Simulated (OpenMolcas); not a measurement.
**AlH3 (SMILES [AlH3]): a chain of runs**

Aim: a series of 9 runs (HF/3-21G, CASSCF(6,7)/3-21G, CASPT2(6,7)/3-21G, CASPT2[IPEA 0](6,7)/3-21G, SC-NEVPT2(6,7)/3-21G, PC-NEVPT2(6,7)/3-21G, MC-PDFT[tPBE](6,7)/3-21G, MRCI(6,7)/3-21G, and more) of AlH3. 

The calculation is run with OpenMolcas 26.06.

### Step 1. Starting point

AlH3 has 4 atoms, charge 0, and is taken as a singlet. As SMILES, `[AlH3]`. The Al1–H3 distance was set to 1.982 Å, away from the relaxed value.

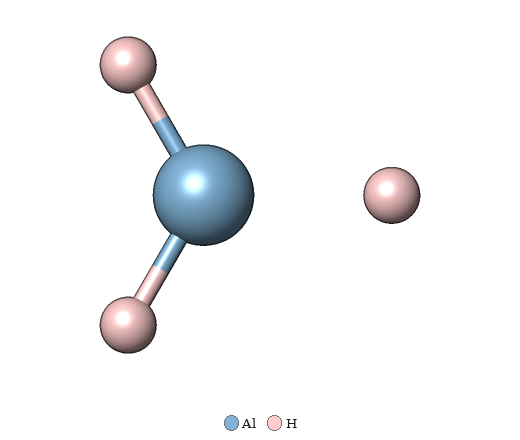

Viewed from a chosen angle; aluminium light blue, hydrogen pink.

### Step 2. A single-point energy at HF/3-21G (run 1)

geom.xyz reads:

```xyz
4

Al     0.352327     0.189501    -0.032650
H      0.971827     0.875201     1.256050
H     -1.340800    -0.832000     0.105100
H      1.088027     0.320001    -1.431450
```

step1.inp reads:

```
>>> EXPORT MOLCAS_PRINT=2

&GATEWAY
  BASLIB
  $CurrDir
  COORD
  geom.xyz
  BASIS
  3-21G
  GROUP
  NoSym

&SEWARD

&SCF
  PRORBITALS
  1 1
```

The basis set 3-21G is read from a file made from the Basis Set Exchange's data (not shown).

On the command line:

```
$ export MOLCAS_MEM=1860
$ pymolcas step1.inp > step1.log
```

The log of the run:

```text
--- Start Module: gateway ---
[...]
--- Stop Module: gateway /rc=_RC_ALL_IS_WELL_ ---
--- Start Module: seward ---
[...]
      Basis functions           19
--- Stop Module: seward /rc=_RC_ALL_IS_WELL_ ---
--- Start Module: scf ---
[...]
       Convergence after   7 Iterations
[...]
::    Total SCF energy                               -242.2597181879
[...]
      Total spin, S                                     0.0000000000
[...]
      Total electronic charge=   16.000000
      Total            charge=   -0.000000
[...]
      Dipole Moment (debye):
      Origin of the operator (angstrom)=    0.3410    0.1826   -0.0317
                   X=  7.1152E-01               Y=  4.3181E-01               Z= -5.8145E-02           Total=  8.3433E-01
      Quadrupole Moment (debye*angstrom):
[...]
--- Stop Module: scf /rc=_RC_ALL_IS_WELL_ ---
[...]
```

Wall time 1.5 s (1 thread of Arm Neoverse V1, shared host); peak memory 0.37 GiB.

### Step 3. A single-point energy at CASSCF(6,7)/3-21G (run 2)

geom.xyz is that of step 2.

step2.inp reads:

```
&GATEWAY
 BasLib=$CurrDir
 Coord=geom.xyz
 Basis=3-21G
 Group=NoSym

&SEWARD

&RASSCF
 FileOrb=$CurrDir/step1.ScfOrb
 Spin=1
 Nactel=6 0 0
 Inactive=5
 Ras2=7
 OrbListing=Nothing
```

The basis set 3-21G is read from a file made from the Basis Set Exchange's data (not shown).

On the command line:

```
$ export MOLCAS_MEM=1860
$ pymolcas step2.inp > step2.log
```

The log of the run:

```text
--- Start Module: gateway ---
[...]
--- Stop Module: gateway /rc=_RC_ALL_IS_WELL_ ---
--- Start Module: seward ---
[...]
      Basis functions           19
--- Stop Module: seward /rc=_RC_ALL_IS_WELL_ ---
--- Start Module: rasscf ---
[...]
      Number of active orbitals                  7
[...]
      Spin quantum number                      0.0
[...]
      Active orbitals                            7
[...]
      Number of CSFs                           490
[...]
      Number of root(s) required                 1
[...]
      Convergence after 12 iterations
[...]
      printout of CI-coefficients larger than  0.05 for root  1
      energy=    -242.313708
      conf/sym  1111111     Coeff  Weight
             1  2220000  -0.97226 0.94530
            16  2200200   0.14712 0.02164
            21  2200u0d  -0.05977 0.00357
            49  2020020   0.05201 0.00270
            51  2020u0d   0.05515 0.00304
            53  2020002   0.05003 0.00250
[...]
      Natural orbitals and occupation numbers for root  1
      sym 1:   1.975967   1.969261   1.943312   0.006570   0.060857   0.019036   0.024997
      ************************************************************************************************************************
      *                                                    Final results                                                     *
[...]
::    RASSCF root number  1 Total energy:   -242.31370828
[...]
      Total electronic charge=   16.000000
      Total            charge=   -0.000000
[...]
      Dipole Moment (debye):
      Origin of the operator (angstrom)=    0.3410    0.1826   -0.0317
                   X=  5.5226E-01               Y=  3.3529E-01               Z= -4.5139E-02           Total=  6.4764E-01
      Quadrupole Moment (debye*angstrom):
[...]
--- Stop Module: rasscf /rc=_RC_ALL_IS_WELL_ ---
[...]
```

It took 2 s on 1 thread of Arm Neoverse V1, shared host; peak memory 0.37 GiB.

Runs 3 to 8 aren't shown in full; the table further down has their settings and results.

### Step 4. The energy at MRACPF(6,7)/3-21G (run 9)

geom.xyz is that of step 3.

step9.inp reads:

```
* AlH3 MR-ACPF
&gateway
baslib=$CurrDir
coord=geom.xyz
basis=3-21G
group=NoSym
&seward
&rasscf
fileorb=$CurrDir/step2.RasOrb
spin=1
nactel=6 0 0
inactive=5
ras2=7
orblisting=Nothing
&motra
lumorb
frozen=5
&guga
electrons=6
spin=1
inactive=0
active=7
ciall=1
&mrci
acpf
```

The basis set 3-21G is read from a file made from the Basis Set Exchange's data (not shown).

On the command line:

```
$ export MOLCAS_MEM=1860
$ pymolcas step9.inp > step9.log
```

The log of the run:

```text
--- Start Module: gateway ---
[...]
--- Stop Module: gateway /rc=_RC_ALL_IS_WELL_ ---
[...]
      Basis functions           19
[...]
      Number of active orbitals                  7
[...]
      Spin quantum number                      0.0
[...]
      Active orbitals                            7
[...]
      Number of CSFs                           490
[...]
      Number of root(s) required                 1
[...]
      Convergence after  5 iterations
[...]
      printout of CI-coefficients larger than  0.05 for root  1
      energy=    -242.313708
      conf/sym  1111111     Coeff  Weight
             1  2220000  -0.97227 0.94531
            16  2200200   0.14711 0.02164
            21  2200u0d  -0.05976 0.00357
            49  2020020   0.05200 0.00270
            51  2020u0d   0.05514 0.00304
            53  2020002   0.05003 0.00250
[...]
      Natural orbitals and occupation numbers for root  1
      sym 1:   1.975970   1.969267   1.943322   0.006569   0.060848   0.019034   0.024991
      ************************************************************************************************************************
      *                                                    Final results                                                     *
[...]
::    RASSCF root number  1 Total energy:   -242.31370828
[...]
      Dipole Moment (debye):
      Origin of the operator (angstrom)=    0.3410    0.1826   -0.0317
                   X=  5.5218E-01               Y=  3.3524E-01               Z= -4.5133E-02           Total=  6.4756E-01
      Quadrupole Moment (debye*angstrom):
[...]
      *** WARNING: Default frozen orbitals is overwritten by user input.
      *** Default values:   2
[...]
--- Start Module: guga ---
[...]
--- Stop Module: guga /rc=_RC_ALL_IS_WELL_ ---
--- Start Module: mrci ---
[...]
       USE THE DEFAULT ACPF G-VALUE GFAC=  0.33333333333333331
[...]
    MR ACPF CALCULATION.
[...]
            REFERENCE CI ENERGY:  -242.31370828
[...]
        ACPF CORRELATION ENERGY:    -0.01204802
                    ACPF ENERGY:  -242.32575630
[...]
      Total electronic charge=   16.000000
      Total            charge=    0.000000
[...]
  ACPF State   1     Total energy:   -242.32575630
[...]
--- Stop Module: mrci /rc=_RC_ALL_IS_WELL_ ---
[...]
```

It took 2.6 s on 1 thread of Arm Neoverse V1, shared host; peak memory 0.37 GiB.

### Step 5. The series

```tsv
run	level	active rule	inactive	energy (Eh)	dipole moment (D) of the reference	wall time
1	HF/3-21G	–	–	-242.259718	0.83	1.5 s
2	CASSCF(6,7)/3-21G	full valence	5	-242.313708	0.65	2 s
3	CASPT2(6,7)/3-21G	full valence	5	-242.322699	0.65	2 s
4	CASPT2[IPEA 0](6,7)/3-21G	full valence	5	-242.322803	0.65	1.9 s
5	SC-NEVPT2(6,7)/3-21G	full valence	5	-242.321634	0.65	2.1 s
6	PC-NEVPT2(6,7)/3-21G	full valence	5	-242.321727	0.65	2.2 s
7	MC-PDFT[tPBE](6,7)/3-21G	full valence	5	-242.659801	0.65	2.2 s
8	MRCI(6,7)/3-21G	full valence	5	-242.325685	0.65	2.6 s
9	MRACPF(6,7)/3-21G	full valence	5	-242.325756	0.65	2.6 s
```

### Step 6. What came out

```
                                                quantity          value
                  run 9, MRACPF(6,7)/3-21G: total energy  -242.32576 Eh
run 9, MRACPF(6,7)/3-21G: dipole moment (CASSCF density)         0.65 D
```

What this shows: Below the HF energy at the same shape and in the same basis (3-21G): CASSCF(6,7) -54.0 mEh; CASPT2(6,7) -63.0 mEh; CASPT2[IPEA 0](6,7) -63.1 mEh; SC-NEVPT2(6,7) -61.9 mEh; PC-NEVPT2(6,7) -62.0 mEh; MRCI(6,7) -66.0 mEh. Active-space methods hold only the correlation inside their space unless a perturbation or CI step follows. All runs together took 19 s, the longest 2.6 s.
